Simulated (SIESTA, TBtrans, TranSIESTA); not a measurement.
# Au chain with one bond drawn out by 0.3 Å: electron transport, first of a series, part 2 of 3

Aim: the trend of the conductance over a series that starts from Au chain with one bond drawn out by 0.3 Å. The current runs along the third cell vector; the first and last atoms are layers of the leads.

SIESTA 5.4.2, TranSIESTA 5.4.2 and TBtrans 5.4.2; PBE, numerical atomic orbitals (DZP), PseudoDojo norm-conserving files converted to PSML; Green functions with half-infinite leads (the session's first sound run).

So far. Step 2 (The electrode): SIESTA lists orbital radii in bohr. The longest on the lead's atoms, 6.13 bohr, is 3.24 Å, so two such orbitals overlap up to 6.49 Å; the nearest atoms of layers two apart are 10.40 Å apart. The projectors of the pseudopotentials let the Hamiltonian reach a little farther than the overlap. Step 3 (The junction at zero bias, case stretch 0.3 Å): The open region is not held to a fixed charge; it ends 0.0058 electron under neutrality, which is small.

## 4. T(E) at 0 V, case stretch 0.3 Å

This step: PBE, numerical atomic orbitals (DZP), PseudoDojo norm-conserving files converted to PSML; open system by non-equilibrium Green functions (TBtrans 5.4.2).

With the Hamiltonian fixed, the transmission follows on an energy grid along the real axis; no further self-consistency is needed.

TBT.fdf reads:

```
TS.Voltage 0 eV
%block TBT.k
  1 0 0 0.0
  0 1 0 0.0
  0 0 1 0.0
%endblock TBT.k
%block TBT.Contour.line
  from -2.0125 eV to 2.0125 eV
  delta 0.025 eV
  method mid-rule
%endblock TBT.Contour.line
TBT.T.Bulk true
TBT.DOS.Gf true
TBT.T.Eig 3
TBT.Elecs.Eta 0.0001 eV
TBT.DOS.A true
TBT.Current.Orb true
%include DEV.fdf
```

Launch:

```sh
$ OMP_NUM_THREADS=1 mpirun -n 2 tbtrans TBT.fdf > s0.tbt0.out
```

Log:

```text
[set-up: chosen lines alone; mixer, timer, moment and ruler lines and repeats of a warning are left out throughout]
                           *  WELCOME TO TBtrans  *
reinit: Reading from file TBT.fdf
reinit: System Label: DEV
tbt: Number of transport k-points = 1
tbt: Electronic temperature (reference)             =  300.0000 K
tbt: No applied bias
tbt:           >> Electrodes <<
tbt: >> Left
tbt:   Chemical shift                               =    0.000000 eV
tbt:   Electronic temperature                       =  300.000000 K
tbt:   Electrode self-energy imaginary Eta          =  0.1000E-03 eV
tbt: >> Right
tbt:   Chemical shift                               =    0.000000 eV
tbt:   Electronic temperature                       =  300.000000 K
tbt:   Electrode self-energy imaginary Eta          =  0.1000E-03 eV
ts:              >> TBtrans contour <<
 Left principal cell is perfect!
 Right principal cell is perfect!
Region (4): [A]-device
  [ 4 -- 7 ]
  [ 1 -- 3 ]
  [ 4 -- 5 ]
  [ 8 -- 10 ]
  [ 6 -- 7 ]
Region (3): [TRI] device region
tbt: [memory] sum of electrode and sparse: 626.359 kB
tbt: Estimated file size of DEV.TBT.nc: 2.638 MB
[...]
Currents (ensure entire Fermi function window):
Left -> Right, V [V] / I [A]:  0.00000     V /  0.00000     A
Left -> Right, V [V] / P [W]:  0.00000     V /  0.00000     W
```

The job ended after 2.5 s (2 MPI ranks of Arm Neoverse V1, shared host; peak memory 0.18 GiB).

Numbers from this step:

- transmission at the Fermi level: 0.9471
- open channels of the lead: 0.9996
- conductance: 1.507 G₀
- thermopower: 60.77 μV/K

One spin. Transmission against energy, zero at the Fermi level:

| energy (eV) | transmission |
| --- | --- |
| -2.0000 | 1.76 |
| -1.7500 | 2.04 |
| -1.5000 | 2.16 |
| -1.2500 | 2.21 |
| -1.0000 | 2.56 |
| -0.8750 | 3.62 |
| -0.7500 | 3.33 |
| -0.5000 | 3.11 |
| -0.2500 | 3.32 |
| -0.1500 | 3.42 |
| 0.0000 | 0.947 |
| 0.2500 | 0.958 |
| 0.5000 | 0.963 |
| 0.7500 | 0.966 |
| 1.0000 | 0.969 |
| 1.2500 | 0.971 |
| 1.5000 | 0.972 |
| 1.7500 | 0.975 |
| 2.0000 | 0.977 |

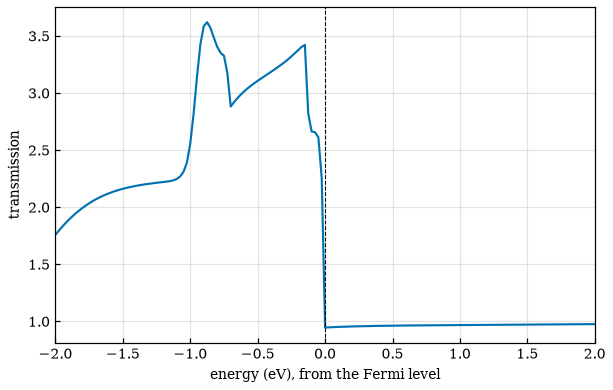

Transmission, plotted against energy.

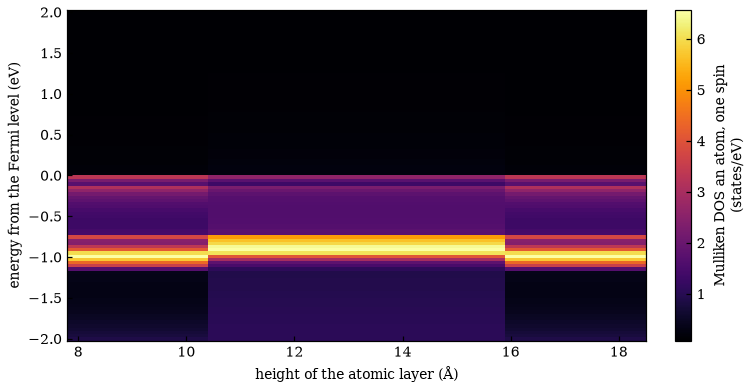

Mulliken DOS an atom, one spin over height of the atomic layer and energy from the Fermi level.

One spin. The open channels of the lead by energy, zero at the Fermi level:

| energy (eV) | open channels of the lead |
| --- | --- |
| -2.0000 | 3.00 |
| -1.7500 | 3.00 |
| -1.5000 | 3.00 |
| -1.2500 | 3.00 |
| -1.0000 | 5.99 |
| -0.7500 | 5.99 |
| -0.5000 | 4.00 |
| -0.2500 | 4.00 |
| 0.0000 | 1.000 |
| 0.2500 | 1.000 |
| 0.5000 | 1.000 |
| 0.7500 | 1.000 |
| 1.0000 | 1.000 |
| 1.2500 | 1.000 |
| 1.5000 | 1.000 |
| 1.7500 | 1.000 |
| 2.0000 | 1.000 |

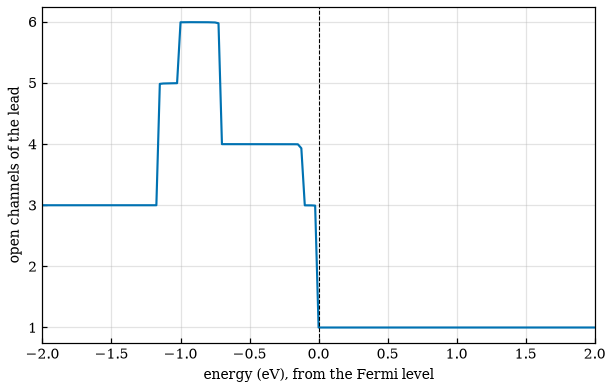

Open channels of the lead, plotted against energy.

The eigenchannel transmission by energy, zero at the Fermi level:

| energy (eV) | channel 1 | channel 2 = channel 3 |
| --- | --- | --- |
| -2.000 | 0.853 | 0.454 |
| -1.500 | 0.857 | 0.653 |
| -1.000 | 0.851 | 0.701 |
| -0.500 | 0.956 | 0.770 |
| 0.000 | 0.947 | 1.2e-6 |
| 0.500 | 0.963 | 2.5e-11 |
| 1.000 | 0.969 | 1.2e-12 |
| 1.500 | 0.972 | 2.5e-13 |
| 2.000 | 0.977 | 1.2e-13 |

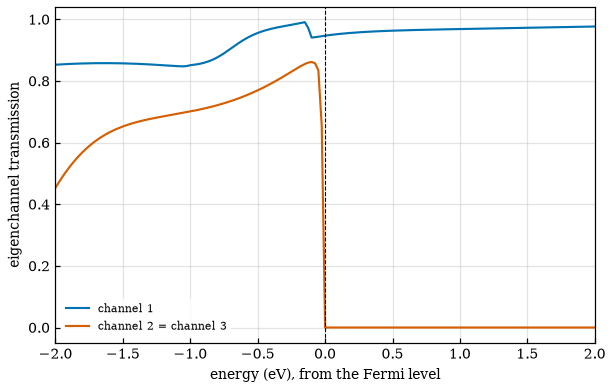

Eigenchannel transmission, plotted against energy.

The conductance is 1.51 G0. That is a thermal mean; T at the Fermi level itself gives 0.947 G0. By hand: With G0 = 2e²/h = 77.48 µS, G = 1.51 × 77.48 µS = 117 µS, a resistance of 8.57 kΩ.

## 5. The junction at zero bias, case stretch 0.7 Å

This step: PBE, numerical atomic orbitals (DZP), PseudoDojo norm-conserving files converted to PSML; open system by non-equilibrium Green functions (TranSIESTA 5.4.2).

Changed here: stretch 0.7 Å.

DEV.fdf reads:

```
SystemLabel DEV
NumberOfAtoms 10
NumberOfSpecies 1
%block ChemicalSpeciesLabel
  1 79 Au
%endblock ChemicalSpeciesLabel
LatticeConstant 1.0 Ang
%block LatticeVectors
  9.000000 0.000000 0.000000
  0.000000 9.000000 0.000000
  0.000000 0.000000 26.700000
%endblock LatticeVectors
AtomicCoordinatesFormat Ang
%block AtomicCoordinatesAndAtomicSpecies
  4.500000 4.500000 1.300000 1
  4.500000 4.500000 3.900000 1
  4.500000 4.500000 6.500000 1
  4.500000 4.500000 9.100000 1
  4.500000 4.500000 11.700000 1
  4.500000 4.500000 15.000000 1
  4.500000 4.500000 17.600000 1
  4.500000 4.500000 20.200000 1
  4.500000 4.500000 22.800000 1
  4.500000 4.500000 25.400000 1
%endblock AtomicCoordinatesAndAtomicSpecies
XC.Functional GGA
XC.Authors PBE
PAO.BasisSize DZP
PAO.EnergyShift 0.01 Ry
PAO.SplitNorm 0.15
Mesh.Cutoff 300 Ry
ElectronicTemperature 300 K
Spin non-polarized
MaxSCFIterations 200
SCF.MustConverge true
SCF.DM.Tolerance 0.002
SCF.H.Tolerance 0.03 eV
TS.SCF.DM.Tolerance 0.0001
TS.SCF.H.Tolerance 2.205e-04 Ry
SCF.Mixer.Method Pulay
SCF.Mixer.Weight 0.1
SCF.Mixer.History 10
WriteMullikenPop 1
%block kgrid.MonkhorstPack
  1 0 0 0.0
  0 1 0 0.0
  0 0 6 0.0
%endblock kgrid.MonkhorstPack
%block TS.Elecs
  Left
  Right
%endblock TS.Elecs
%block TS.Elec.Left
  HS ELEC.TSHS
  DM-init bulk
  chemical-potential Left
  semi-inf-direction -A3
  electrode-position 1
  bulk true
  Eta 0.0001 eV
  Out-of-core true
  tbt.Out-of-core false
%endblock TS.Elec.Left
%block TS.Elec.Right
  HS ELEC.TSHS
  DM-init bulk
  chemical-potential Right
  semi-inf-direction +A3
  electrode-position end -1
  bulk true
  Eta 0.0001 eV
  Out-of-core true
  tbt.Out-of-core false
%endblock TS.Elec.Right
%block TS.ChemPots
  Left
  Right
%endblock TS.ChemPots
%block TS.ChemPot.Left
  mu V/2
  contour.eq
    begin
      C-Left
      T-Left
    end
%endblock TS.ChemPot.Left
%block TS.Contour.C-Left
  part circle
  from -130.0 eV + V/2 to -10 kT + V/2
  points 40
  method g-legendre
%endblock TS.Contour.C-Left
%block TS.Contour.T-Left
  part tail
  from prev to inf
  points 10
  method g-fermi
%endblock TS.Contour.T-Left
%block TS.ChemPot.Right
  mu -V/2
  contour.eq
    begin
      C-Right
      T-Right
    end
%endblock TS.ChemPot.Right
%block TS.Contour.C-Right
  part circle
  from -130.0 eV - V/2 to -10 kT - V/2
  points 40
  method g-legendre
%endblock TS.Contour.C-Right
%block TS.Contour.T-Right
  part tail
  from prev to inf
  points 10
  method g-fermi
%endblock TS.Contour.T-Right
TS.Elecs.Neglect.Principal true
TS.Contours.Eq.Pole 2.5 eV
%block TS.Contours.nEq
  neq
%endblock TS.Contours.nEq
%block TS.Contour.nEq.neq
  part line
  from -|V|/2 - 5 kT to |V|/2 + 5 kT
  delta 0.02 eV
  method mid-rule
%endblock TS.Contour.nEq.neq
SaveElectrostaticPotential true
DM.UseSaveDM true
SolutionMethod transiesta
TS.Voltage 0 eV
TS.SCF.dQ.Converge false
TS.Contours.nEq.Eta 0.005 eV
```

Launch:

```sh
$ OMP_NUM_THREADS=1 mpirun -n 2 siesta DEV.fdf > s1.scf0.out
```

Log:

```text
[...]
initatomlists: Number of atoms, orbitals, and projectors:     10   190   250
siesta: k-grid: Number of k-points = 4
ts: Voltage                                         =    0.0000 Volts
Attempting to read DM, EDM from TSDE file... Failed...
Attempting to read DM from file... Failed...
InitMesh: MESH = 96 x 96 x 288 = 2654208
[...]
iscf     Eharris(eV)        E_KS(eV)     FreeEng(eV)     dDmax    Ef(eV) dHmax(eV)
[...]
ts-scf:   10   -47680.723128   -47680.712177   -47680.712177  0.000739 -5.298321  0.009616
[...]
ts-q:    75.577    56.557     0.426    56.557     0.426 -0.140E-01
ts-scf:   13   -47680.717963   -47680.718148   -47680.718148  0.000007 -5.298321  0.000077
[...]
SCF Convergence by DM+H criterion
max |DM_out - DM_in|         :     0.0000073042
max |H_out - H_in|      (eV) :     0.0000769981
     Q(TS) - Q(dev)          :    -0.0140140736
SCF cycle converged after 13 iterations
Total charge                  [Q]  :    189.98599
Excess charge                [dQ]  : -1.40141E-02
siesta:         Total =  -40288.199969
siesta:         Fermi =      -5.298321
dhscf: Vacuum level (max, mean) =    0.104843    0.062501 eV
Job completed
```

Elapsed: 35 s, on 2 MPI ranks; peak memory 0.69 GiB.

The open region is not held to a fixed charge; it ends 0.014 electron under neutrality, which is small.

## 6. T(E) at 0 V, case stretch 0.7 Å

This step: PBE, numerical atomic orbitals (DZP), PseudoDojo norm-conserving files converted to PSML; open system by non-equilibrium Green functions (TBtrans 5.4.2).

TBT.fdf is that of step 4.

Launch:

```sh
$ OMP_NUM_THREADS=1 mpirun -n 2 tbtrans TBT.fdf > s1.tbt0.out
```

Log:

```text
[set-up: chosen lines alone; mixer, timer, moment and ruler lines and repeats of a warning are left out throughout]
                           *  WELCOME TO TBtrans  *
reinit: Reading from file TBT.fdf
reinit: System Label: DEV
tbt: Number of transport k-points = 1
tbt: Electronic temperature (reference)             =  300.0000 K
tbt: No applied bias
tbt:           >> Electrodes <<
tbt: >> Left
tbt:   Chemical shift                               =    0.000000 eV
tbt:   Electronic temperature                       =  300.000000 K
[...]
tbt:   Chemical shift                               =    0.000000 eV
tbt:   Electronic temperature                       =  300.000000 K
tbt:   Electrode self-energy imaginary Eta          =  0.1000E-03 eV
ts:              >> TBtrans contour <<
 Left principal cell is perfect!
 Right principal cell is perfect!
Region (4): [A]-device
  [ 4 -- 7 ]
  [ 1 -- 3 ]
  [ 4 -- 5 ]
  [ 8 -- 10 ]
  [ 6 -- 7 ]
Region (3): [TRI] device region
tbt: [memory] sum of electrode and sparse: 619.352 kB
tbt: Estimated file size of DEV.TBT.nc: 2.553 MB
[...]
Currents (ensure entire Fermi function window):
Left -> Right, V [V] / I [A]:  0.00000     V /  0.00000     A
Left -> Right, V [V] / P [W]:  0.00000     V /  0.00000     W
```

Elapsed: 2.5 s, on 2 MPI ranks; peak memory 0.19 GiB.

One spin. Table of transmission by energy, zero at the Fermi level:

| energy (eV) | transmission |
| --- | --- |
| -2.000 | 0.547 |
| -1.800 | 0.641 |
| -1.600 | 0.721 |
| -1.400 | 0.762 |
| -1.200 | 0.772 |
| -1.000 | 0.780 |
| -0.875 | 1.13 |
| -0.800 | 0.955 |
| -0.600 | 1.15 |
| -0.400 | 1.41 |
| -0.200 | 1.69 |
| -0.150 | 1.81 |
| 0.000 | 0.743 |
| 0.200 | 0.766 |
| 0.400 | 0.781 |
| 0.600 | 0.791 |
| 0.800 | 0.800 |
| 1.000 | 0.807 |
| 1.200 | 0.815 |
| 1.400 | 0.823 |
| 1.600 | 0.832 |
| 1.800 | 0.841 |
| 2.000 | 0.851 |

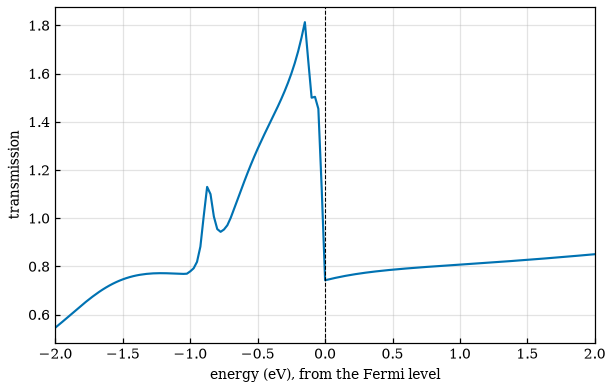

Transmission, plotted against energy.

The conductance is 0.957 G0, 0.64 times that of the case stretch 0.3 Å. That is a thermal mean; T at the Fermi level itself gives 0.743 G0.

## 7. Self-consistent junction, 0 V, case stretch 1.2 Å

This step: PBE, numerical atomic orbitals (DZP), PseudoDojo norm-conserving files converted to PSML; open system by non-equilibrium Green functions (TranSIESTA 5.4.2).

Changed here: stretch 1.2 Å.

Edit DEV.fdf of step 5 so:

```diff
@@ -10,3 +10,3 @@
   0.000000 9.000000 0.000000
-  0.000000 0.000000 26.700000
+  0.000000 0.000000 27.200000
 %endblock LatticeVectors
@@ -19,7 +19,7 @@
   4.500000 4.500000 11.700000 1
-  4.500000 4.500000 15.000000 1
-  4.500000 4.500000 17.600000 1
-  4.500000 4.500000 20.200000 1
-  4.500000 4.500000 22.800000 1
-  4.500000 4.500000 25.400000 1
+  4.500000 4.500000 15.500000 1
+  4.500000 4.500000 18.100000 1
+  4.500000 4.500000 20.700000 1
+  4.500000 4.500000 23.300000 1
+  4.500000 4.500000 25.900000 1
 %endblock AtomicCoordinatesAndAtomicSpecies
```

Launch:

```sh
$ OMP_NUM_THREADS=1 mpirun -n 2 siesta DEV.fdf > s2.scf0.out
```

Log:

```text
[...]
initatomlists: Number of atoms, orbitals, and projectors:     10   190   250
siesta: k-grid: Number of k-points = 4
ts: Voltage                                         =    0.0000 Volts
Attempting to read DM, EDM from TSDE file... Failed...
Attempting to read DM from file... Failed...
InitMesh: MESH = 96 x 96 x 288 = 2654208
[...]
iscf     Eharris(eV)        E_KS(eV)     FreeEng(eV)     dDmax    Ef(eV) dHmax(eV)
[...]
ts-scf:   10   -47680.361588   -47680.355583   -47680.355583  0.002095 -5.277653  0.020822
[...]
ts-q:    75.587    56.557     0.418    56.557     0.418 -0.196E-01
ts-scf:   13   -47680.368630   -47680.368189   -47680.368189  0.000024 -5.277653  0.000227
[...]
SCF Convergence by DM+H criterion
max |DM_out - DM_in|         :     0.0000241766
max |H_out - H_in|      (eV) :     0.0002268977
     Q(TS) - Q(dev)          :    -0.0196141855
SCF cycle converged after 13 iterations
Total charge                  [Q]  :    189.98039
Excess charge                [dQ]  : -1.96142E-02
siesta:         Total =  -40287.850009
siesta:         Fermi =      -5.277653
dhscf: Vacuum level (max, mean) =    0.104839    0.033914 eV
Job completed
```

It took 41 s on 2 MPI ranks; peak memory 0.65 GiB.

The open region is not held to a fixed charge; it ends 0.020 electron under neutrality, which is small.

## 8. T(E) at 0 V, case stretch 1.2 Å

This step: PBE, numerical atomic orbitals (DZP), PseudoDojo norm-conserving files converted to PSML; open system by non-equilibrium Green functions (TBtrans 5.4.2).

TBT.fdf is that of step 6.

Launch:

```sh
$ OMP_NUM_THREADS=1 mpirun -n 2 tbtrans TBT.fdf > s2.tbt0.out
```

Log:

```text
[set-up: chosen lines alone; mixer, timer, moment and ruler lines and repeats of a warning are left out throughout]
                           *  WELCOME TO TBtrans  *
reinit: Reading from file TBT.fdf
reinit: System Label: DEV
tbt: Number of transport k-points = 1
tbt: Electronic temperature (reference)             =  300.0000 K
tbt: No applied bias
tbt:           >> Electrodes <<
tbt: >> Left
tbt:   Chemical shift                               =    0.000000 eV
tbt:   Electronic temperature                       =  300.000000 K
[...]
tbt:   Chemical shift                               =    0.000000 eV
tbt:   Electronic temperature                       =  300.000000 K
tbt:   Electrode self-energy imaginary Eta          =  0.1000E-03 eV
ts:              >> TBtrans contour <<
 Left principal cell is perfect!
 Right principal cell is perfect!
Region (4): [A]-device
  [ 4 -- 7 ]
  [ 1 -- 3 ]
  [ 4 -- 5 ]
  [ 8 -- 10 ]
  [ 6 -- 7 ]
Region (3): [TRI] device region
tbt: [memory] sum of electrode and sparse: 605.438 kB
tbt: Estimated file size of DEV.TBT.nc: 2.383 MB
[...]
Currents (ensure entire Fermi function window):
Left -> Right, V [V] / I [A]:  0.00000     V /  0.00000     A
Left -> Right, V [V] / P [W]:  0.00000     V /  0.00000     W
```

Run time: 2.5 s. Hardware: 2 MPI ranks; peak memory 0.19 GiB.

One spin. Table of transmission by energy, zero at the Fermi level:

| energy (eV) | transmission |
| --- | --- |
| -2.000 | 0.138 |
| -1.800 | 0.148 |
| -1.600 | 0.156 |
| -1.400 | 0.157 |
| -1.200 | 0.150 |
| -1.000 | 0.141 |
| -0.800 | 0.183 |
| -0.600 | 0.328 |
| -0.400 | 0.525 |
| -0.200 | 0.713 |
| -0.125 | 0.925 |
| 0.000 | 0.420 |
| 0.200 | 0.434 |
| 0.400 | 0.447 |
| 0.600 | 0.459 |
| 0.800 | 0.470 |
| 1.000 | 0.482 |
| 1.200 | 0.494 |
| 1.400 | 0.507 |
| 1.600 | 0.522 |
| 1.800 | 0.538 |
| 2.000 | 0.556 |

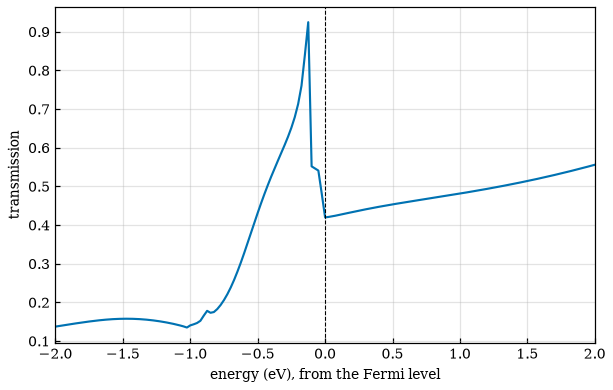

Transmission against energy.

The conductance is 0.461 G0, 0.31 times that of the case stretch 0.3 Å.

## 9. The junction at zero bias, case stretch 1.8 Å

This step: PBE, numerical atomic orbitals (DZP), PseudoDojo norm-conserving files converted to PSML; open system by non-equilibrium Green functions (TranSIESTA 5.4.2).

Changed here: stretch 1.8 Å.

Edit DEV.fdf of step 7 so:

```diff
@@ -10,3 +10,3 @@
   0.000000 9.000000 0.000000
-  0.000000 0.000000 27.200000
+  0.000000 0.000000 27.800000
 %endblock LatticeVectors
@@ -19,7 +19,7 @@
   4.500000 4.500000 11.700000 1
-  4.500000 4.500000 15.500000 1
-  4.500000 4.500000 18.100000 1
-  4.500000 4.500000 20.700000 1
-  4.500000 4.500000 23.300000 1
-  4.500000 4.500000 25.900000 1
+  4.500000 4.500000 16.100000 1
+  4.500000 4.500000 18.700000 1
+  4.500000 4.500000 21.300000 1
+  4.500000 4.500000 23.900000 1
+  4.500000 4.500000 26.500000 1
 %endblock AtomicCoordinatesAndAtomicSpecies
```

Launch:

```sh
$ OMP_NUM_THREADS=1 mpirun -n 2 siesta DEV.fdf > s3.scf0.out
```

Log:

```text
[...]
initatomlists: Number of atoms, orbitals, and projectors:     10   190   250
siesta: k-grid: Number of k-points = 4
ts: Voltage                                         =    0.0000 Volts
Attempting to read DM, EDM from TSDE file... Failed...
Attempting to read DM from file... Failed...
InitMesh: MESH = 96 x 96 x 300 = 2764800
[...]
iscf     Eharris(eV)        E_KS(eV)     FreeEng(eV)     dDmax    Ef(eV) dHmax(eV)
[...]
ts-scf:   10   -47680.238120   -47680.210248   -47680.210248  0.002911 -5.256321  0.018397
[...]
ts-q:    75.595    56.557     0.413    56.557     0.413 -0.218E-01
ts-scf:   13   -47680.198555   -47680.197615   -47680.197615  0.000063 -5.256321  0.000644
[...]
SCF Convergence by DM+H criterion
max |DM_out - DM_in|         :     0.0000634265
max |H_out - H_in|      (eV) :     0.0006438825
     Q(TS) - Q(dev)          :    -0.0217513277
SCF cycle converged after 13 iterations
Total charge                  [Q]  :    189.97825
Excess charge                [dQ]  : -2.17513E-02
siesta:         Total =  -40287.679436
siesta:         Fermi =      -5.256321
dhscf: Vacuum level (max, mean) =    0.104835    0.010107 eV
Job completed
```

It took 38 s on 2 MPI ranks; peak memory 0.66 GiB.

The open region is not held to a fixed charge; it ends 0.022 electron under neutrality, which is small.

## 10. T(E) at 0 V, case stretch 1.8 Å

This step: PBE, numerical atomic orbitals (DZP), PseudoDojo norm-conserving files converted to PSML; open system by non-equilibrium Green functions (TBtrans 5.4.2).

TBT.fdf is that of step 8.

Launch:

```sh
$ OMP_NUM_THREADS=1 mpirun -n 2 tbtrans TBT.fdf > s3.tbt0.out
```

Log:

```text
[set-up: chosen lines alone; mixer, timer, moment and ruler lines and repeats of a warning are left out throughout]
                           *  WELCOME TO TBtrans  *
reinit: Reading from file TBT.fdf
reinit: System Label: DEV
tbt: Number of transport k-points = 1
tbt: Electronic temperature (reference)             =  300.0000 K
tbt: No applied bias
tbt:           >> Electrodes <<
tbt: >> Left
tbt:   Chemical shift                               =    0.000000 eV
tbt:   Electronic temperature                       =  300.000000 K
[...]
tbt:   Chemical shift                               =    0.000000 eV
tbt:   Electronic temperature                       =  300.000000 K
tbt:   Electrode self-energy imaginary Eta          =  0.1000E-03 eV
ts:              >> TBtrans contour <<
 Left principal cell is perfect!
 Right principal cell is perfect!
Region (4): [A]-device
  [ 4 -- 7 ]
  [ 1 -- 3 ]
  [ 4 -- 5 ]
  [ 8 -- 10 ]
  [ 6 -- 7 ]
Region (4): [TRI] device region
tbt: [memory] sum of electrode and sparse: 587.562 kB
tbt: Estimated file size of DEV.TBT.nc: 2.166 MB
[...]
Currents (ensure entire Fermi function window):
Left -> Right, V [V] / I [A]:  0.00000     V /  0.00000     A
Left -> Right, V [V] / P [W]:  0.00000     V /  0.00000     W
```

The job ended after 2.5 s (2 MPI ranks; peak memory 0.2 GiB).

One spin. Table of transmission by energy, zero at the Fermi level:

| energy (eV) | transmission |
| --- | --- |
| -2.0000 | 0.0172 |
| -1.7500 | 0.0180 |
| -1.5000 | 0.0171 |
| -1.2500 | 0.0144 |
| -1.0000 | 0.0139 |
| -0.7500 | 0.0443 |
| -0.5000 | 0.136 |
| -0.2500 | 0.223 |
| -0.1250 | 0.820 |
| 0.0000 | 0.166 |
| 0.2500 | 0.159 |
| 0.5000 | 0.160 |
| 0.7500 | 0.162 |
| 1.0000 | 0.167 |
| 1.2500 | 0.173 |
| 1.5000 | 0.182 |
| 1.7500 | 0.192 |
| 2.0000 | 0.206 |

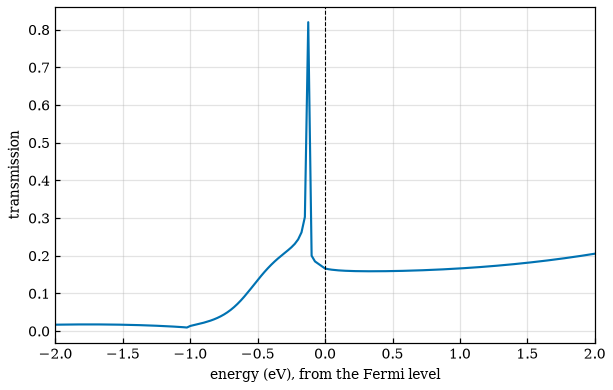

Transmission, plotted against energy.

The conductance is 0.174 G0, 0.12 times that of the case stretch 0.3 Å. The thermopower is positive, since T(E) falls through the Fermi level.

(Part 2 of 3 ends here.)

[Logs are printed without paths, hosts, clocks, repeated set-up lines and the standing remarks that a program may print on its own settings, such as how far it seeks lower states.]

[Hosts, paths, dates, database ids (printed as entryN), source tags and the programs' standing remarks are cut or masked in the printed files.]

[The hand estimate by Mott's formula is printed only where it lies within 25 % of the full integral.]
